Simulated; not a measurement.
# Geometry relaxation, with input and output: BH2F

System: BH2F.
Method: RKS BLYP-D4/def2-SVP.

The input holds or restrains some coordinates. It belongs to a series of runs on one base structure; here: pulled along the bonds that form and break, towards end A. Figures and captions count atoms from 1; the log counts them from 0 in places.

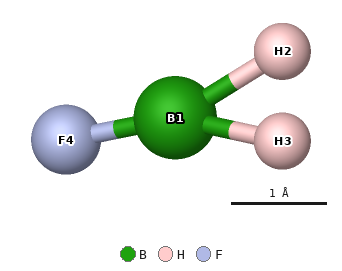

*The structure as given in the input (ball-and-stick view, seen at a tilt; atoms are numbered from 1 in the order of the input).*

Bond lengths as drawn: B–F 1.32 Å and B–H 1.39 Å.

**The input**
```yaml
crystal:
  periodic: [false, false, false]
  atoms:
    - { symbol: B, position_ang: [0.0, 0.0, 0.0] }
    - { symbol: H, position_ang: [0.869, 0.0, 1.0849] }
    - { symbol: H, position_ang: [1.374, 0.0, 0.2102] }
    - { symbol: F, position_ang: [-1.1431, 0.0, -0.66] }
basis:
  gaussian: { orbitals: def2-SVP }
hamiltonian:
  xc: blyp
  dispersion: d4
relax:
  f_tol: 0.15
  max_steps: 25
  restrain:
    - { distance: [1, 2], at: 1.86, k: 30.0 }
    - { distance: [0, 1], at: 1.19, k: 30.0 }
    - { distance: [0, 2], at: 1.19, k: 30.0 }
output:
  orbitals: {}
```

Hardware: 1 thread of Arm Neoverse V2, 24 GiB of memory available, shared host.

Command:
```bash
dft run input.yaml --threads 1 --pin off --max-ram 2048MiB --backend cpu --events-out ev --progress --plain --runs-dir out
```

**What the program printed**
```
The last accepted step is kept in [file] (removed where the run ends without a failure and the disk answers)
Engine: dft, aarch64-unknown-linux-gnu
Functional definition: BLYP
  parameter beta = 0.0042
  parameter a = 0.04918
  parameter b = 0.132
  parameter c = 0.2533
  parameter d = 0.349
  exchange = b88_x(beta = beta)
  correlation = lyp_c(a = a, b = b, c = c, d = d)
418 factors; their error is unknown
mean field evaluation 1: about -3417.0393 eV, gradient 2.4e1 eV
mean field evaluation 2: about -3415.3733 eV, gradient 4.3e1 eV
mean field evaluation 4: about -3418.1455 eV, gradient 5.6e-1 eV
mean field evaluation 8: about -3418.1203 eV, gradient 4.0e-2 eV
mean field -3418.12027216 eV, -125.6136031169 hartree, gradient 4.4e-5 eV, S^2 0.000000; 0 other end points of the search recorded, 0 dependent functions left out
the calculation of the forces begins
reference -3418.12048988 eV, -125.6136111179 hartree; 8, 8 occupied and 30, 30 virtual orbitals, 418 factors
relax step   1: F+E_penalty+E_count = -3418.17995961 eV  Δ(F+E_penalty+E_count) = +0.000e0 eV  max|allowed force component| = 5.765e0 eV/Å  E_restraint = 12.03724598 eV  max|allowed force component, restraints' pulls added| = 2.876e1 eV/Å  Δτ_max = 0.0000 Å  (23 SCF iters, accepted)
  distance H 1 - H 2 = 1.0100 Å
  distance B 0 - H 1 = 1.3900 Å
  distance B 0 - H 2 = 1.3900 Å
these checks for a lower state are left out or cut short: starts, cluster_reference, orbital_swaps, neighbouring_geometries, increment
418 factors; their error is unknown
mean field evaluation 16: about -3420.4392 eV, gradient 3.4e-1 eV
mean field -3420.41589842 eV, -125.6979658256 hartree, gradient 9.1e-6 eV, S^2 0.000000; 0 other end points of the search recorded, 0 dependent functions left out
the calculation of the forces begins
reference -3420.41613268 eV, -125.6979744346 hartree; 8, 8 occupied and 30, 30 virtual orbitals, 418 factors
relax step   2: F+E_penalty+E_count = -3420.47130917 eV  Δ(F+E_penalty+E_count) = -2.291e0 eV  max|allowed force component| = 3.959e0 eV/Å  E_restraint = 4.06564635 eV  max|allowed force component, restraints' pulls added| = 1.619e1 eV/Å  Δτ_max = 0.1966 Å  (33 SCF iters, accepted)
  distance H 1 - H 2 = 1.3806 Å
  distance B 0 - H 1 = 1.3336 Å
  distance B 0 - H 2 = 1.3336 Å
these checks for a lower state are left out or cut short: starts, cluster_reference, orbital_swaps, neighbouring_geometries, increment
418 factors; their error is unknown
mean field -3422.05743248 eV, -125.7582910899 hartree, gradient 1.3e-5 eV, S^2 0.000000; 0 other end points of the search recorded, 0 dependent functions left out
the calculation of the forces begins
reference -3422.05766768 eV, -125.7582997333 hartree; 8, 8 occupied and 30, 30 virtual orbitals, 418 factors
relax step   3: F+E_penalty+E_count = -3422.10886535 eV  Δ(F+E_penalty+E_count) = -1.638e0 eV  max|allowed force component| = 2.398e0 eV/Å  E_restraint = 0.50121166 eV  max|allowed force component, restraints' pulls added| = 5.219e0 eV/Å  Δτ_max = 0.1967 Å  (26 SCF iters, accepted)
  distance H 1 - H 2 = 1.7238 Å
  distance B 0 - H 1 = 1.2762 Å
  distance B 0 - H 2 = 1.2762 Å
these checks for a lower state are left out or cut short: starts, cluster_reference, orbital_swaps, neighbouring_geometries, increment
418 factors; their error is unknown
mean field evaluation 32: about -3422.7003 eV, gradient 5.6e0 eV
mean field -3422.77360943 eV, -125.7846101074 hartree, gradient 8.0e-6 eV, S^2 0.000000; 0 other end points of the search recorded, 0 dependent functions left out
the calculation of the forces begins
reference -3422.77383896 eV, -125.7846185423 hartree; 8, 8 occupied and 30, 30 virtual orbitals, 418 factors
relax step   4: F+E_penalty+E_count = -3422.82394535 eV  Δ(F+E_penalty+E_count) = -7.151e-1 eV  max|allowed force component| = 2.300e0 eV/Å  E_restraint = 0.03484563 eV  max|allowed force component, restraints' pulls added| = 2.300e0 eV/Å  Δτ_max = 0.1256 Å  (26 SCF iters, accepted)
  distance H 1 - H 2 = 1.8969 Å
  distance B 0 - H 1 = 1.2119 Å
  distance B 0 - H 2 = 1.2119 Å
these checks for a lower state are left out or cut short: starts, cluster_reference, orbital_swaps, neighbouring_geometries, increment
418 factors; their error is unknown
mean field -3422.95706025 eV, -125.7913518006 hartree, gradient 2.7e-5 eV, S^2 0.000000; 0 other end points of the search recorded, 0 dependent functions left out
the calculation of the forces begins
reference -3422.95728864 eV, -125.7913601937 hartree; 8, 8 occupied and 30, 30 virtual orbitals, 418 factors
relax step   5: F+E_penalty+E_count = -3423.00746756 eV  Δ(F+E_penalty+E_count) = -1.835e-1 eV  max|allowed force component| = 1.268e0 eV/Å  E_restraint = 0.04099832 eV  max|allowed force component, restraints' pulls added| = 2.044e-1 eV/Å  Δτ_max = 0.0776 Å  (25 SCF iters, accepted)
  distance H 1 - H 2 = 1.9115 Å
  distance B 0 - H 1 = 1.1836 Å
  distance B 0 - H 2 = 1.1836 Å
these checks for a lower state are left out or cut short: starts, cluster_reference, orbital_swaps, neighbouring_geometries, increment
418 factors; their error is unknown
mean field -3422.96681505 eV, -125.7917102830 hartree, gradient 2.5e-5 eV, S^2 0.000000; 0 other end points of the search recorded, 0 dependent functions left out
the calculation of the forces begins
reference -3422.96704295 eV, -125.7917186579 hartree; 8, 8 occupied and 30, 30 virtual orbitals, 418 factors
relax step   6: F+E_penalty+E_count = -3423.01721595 eV  Δ(F+E_penalty+E_count) = -9.748e-3 eV  max|allowed force component| = 1.274e0 eV/Å  E_restraint = 0.04877724 eV  max|allowed force component, restraints' pulls added| = 1.863e-2 eV/Å  Δτ_max = 0.0074 Å  (25 SCF iters, accepted)
  distance H 1 - H 2 = 1.9148 Å
  distance B 0 - H 1 = 1.1789 Å
  distance B 0 - H 2 = 1.1789 Å
418 factors; their error is unknown
mean field evaluation 64: about -3422.9838 eV, gradient 1.5e-2 eV
```

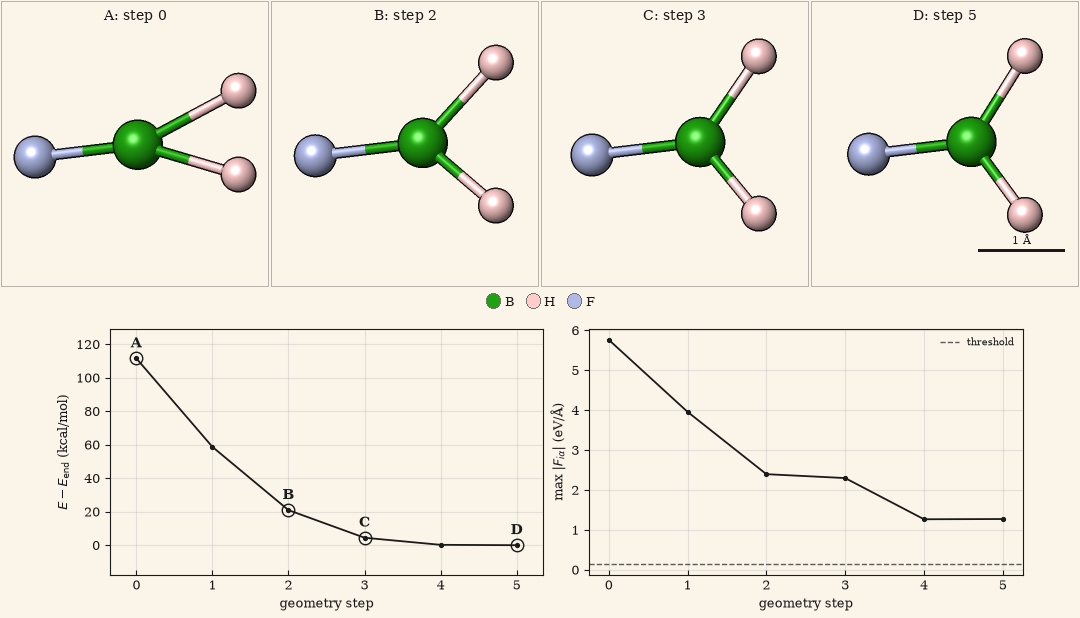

*Frames of the restrained relaxation (ball-and-stick view, seen at a tilt) above the curves, on which the letters mark them (the first geometry is step 0 here and step 1 in the log).*

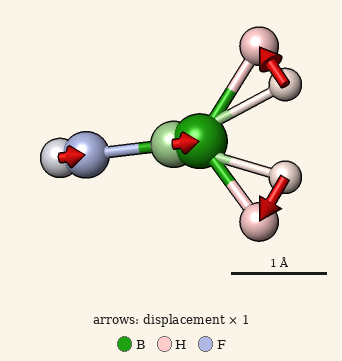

*Start (faint) and end (solid) with the displacements as red arrows, at true length (ball-and-stick view, seen at a tilt). The two geometries are laid on each other by the best rigid fit.*

The energy falls by 111.5 kcal/mol in 5 geometry steps. Largest force component: 5.8 eV/Å at the start, 1.3 eV/Å at the end. The largest moves after the best rigid fit, 0.54 Å, are those of H2 and H3. Largest moves by element: H 0.54 Å, B 0.30 Å, F 0.30 Å. Among the contacts that change: B1–H2 1.390 → 1.179 Å. Among the angles that change: H2–B1–H3 42.6° → 108.6°, H2–B1–F4 158.7° → 125.7°. (Atoms are counted from 1 in the order of the input.)

```
mean field -3422.96681505 eV, -125.7917102830 hartree, gradient 2.5e-5 eV, S^2 0.000000; 1 other end points of the search recorded, 0 dependent functions left out
the calculation of the forces begins
reference -3422.96704295 eV, -125.7917186579 hartree; 8, 8 occupied and 30, 30 virtual orbitals, 418 factors
Total energy: -3423.01744385 eV, -125.7935708568 hartree
Atom 0 at     0.263183    -0.000000     0.151967 Å, force     0.319209    -0.000000     0.184308 eV/Å
Atom 1 at     0.380120     0.000000     1.325009 Å, force    -0.847609     0.000000     1.079196 eV/Å
Atom 2 at     1.337557     0.000000    -0.333239 Å, force     0.510863     0.000000    -1.273629 eV/Å
Atom 3 at    -0.880960     0.000000    -0.508637 Å, force     0.017537     0.000000     0.010124 eV/Å
Dipole moment:     0.058038    -0.000000     0.033510 e Å
```

**Trajectory as extended XYZ (Å, eV, eV/Å), 6 frames, from step=1 to step=6**
```
4
Properties=species:S:1:pos:R:3:forces:R:3 step=1 energy=-3418.17996
B     0.0000    0.0000    0.0000    5.6667   0.0000   3.2717
H     0.8690    0.0000    1.0849   -5.2088   0.0000   2.5072
H     1.3740    0.0000    0.2102   -0.4330   0.0000  -5.7647
F    -1.1431    0.0000   -0.6600   -0.0249   0.0000  -0.0142
4
Properties=species:S:1:pos:R:3:forces:R:3 step=2 energy=-3420.47131
B     0.0765    0.0000    0.0442    3.3159   0.0000   1.9147
H     0.7195    0.0000    1.2126   -3.9591   0.0000   0.7907
H     1.4098    0.0000    0.0169   -1.2943   0.0000  -3.8242
F    -1.1060    0.0000   -0.6386    1.9375   0.0000   1.1187
4
Properties=species:S:1:pos:R:3:forces:R:3 step=3 energy=-3422.10887
B     0.1664    0.0000    0.0961    1.3549   0.0000   0.7822
H     0.5505    0.0000    1.3131   -2.3976   0.0000  -0.1103
H     1.4124    0.0000   -0.1798   -1.2943   0.0000  -2.0212
F    -1.0294    0.0000   -0.5943    2.3370   0.0000   1.3494
4
Properties=species:S:1:pos:R:3:forces:R:3 step=4 energy=-3422.82395
B     0.2492    0.0000    0.1439   -0.7265   0.0000  -0.4194
H     0.4284    0.0000    1.3425   -1.2531   0.0000   0.3537
H     1.3769    0.0000   -0.3002   -0.3202   0.0000  -1.2621
F    -0.9546    0.0000   -0.5511    2.2997   0.0000   1.3278
4
Properties=species:S:1:pos:R:3:forces:R:3 step=5 energy=-3423.00747
B     0.2593    0.0000    0.1497    0.3563   0.0000   0.2057
H     0.3861    0.0000    1.3265   -0.9023   0.0000   0.9730
H     1.3418    0.0000   -0.3289    0.3915   0.0000  -1.2679
F    -0.8873    0.0000   -0.5123    0.1546   0.0000   0.0892
4
Properties=species:S:1:pos:R:3:forces:R:3 step=6 energy=-3423.01722
B     0.2632    0.0000    0.1520    0.3192   0.0000   0.1843
H     0.3801    0.0000    1.3250   -0.8476   0.0000   1.0792
H     1.3376    0.0000   -0.3332    0.5109   0.0000  -1.2736
F    -0.8810    0.0000   -0.5086    0.0175   0.0000   0.0101
```

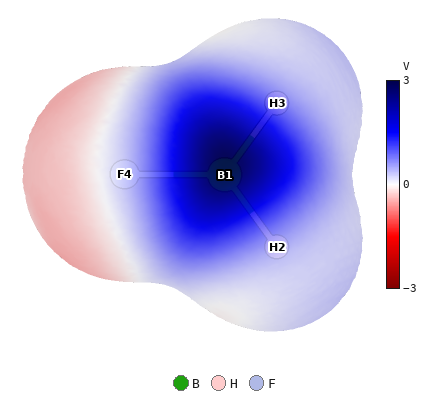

*The molecular electrostatic potential painted on the density surface at 0.004 e/bohr³, seen face on; the colour scale runs from red (negative) to blue (positive).*

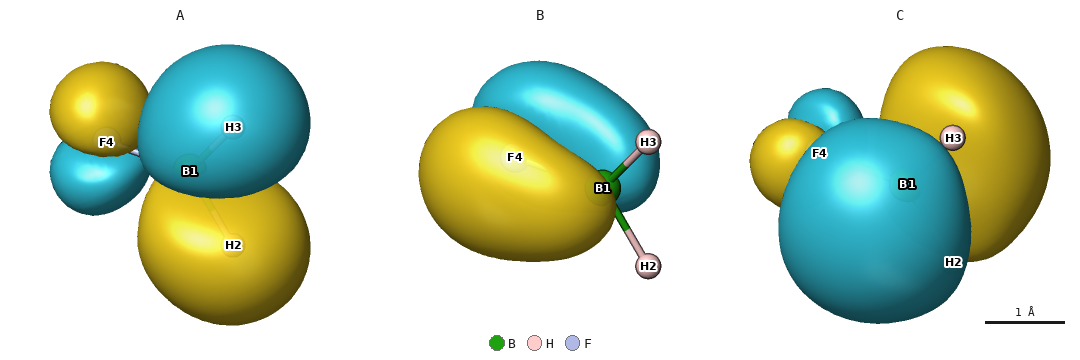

*Three frontier orbitals at ±0.1 Å⁻³ᐟ² (yellow and cyan are the two phases).*

B is the HOMO−1 (−11.05 eV). A is the HOMO (−7.31 eV). By Hirshfeld shares it lies mainly on B1 (30 %), H2 (25 %), H3 (25 %) and F4 (20 %); it is symmetric in the molecular plane (σ or in-plane lone-pair type). C is the LUMO (−1.94 eV). The HOMO–LUMO gap is 5.37 eV between the orbital energies.

**Key numbers**

| quantity | value |
| --- | --- |
| outcome | converged under the restraints of the input |
| total energy | −3423.0174 eV |
| mean-field energy | −3422.9670 eV |
| largest force (length of the vector) at the end, held atoms and coordinates included | 1.372 eV/Å |
| wall time | 3.2 s |
| peak memory | 0.096 GiB |
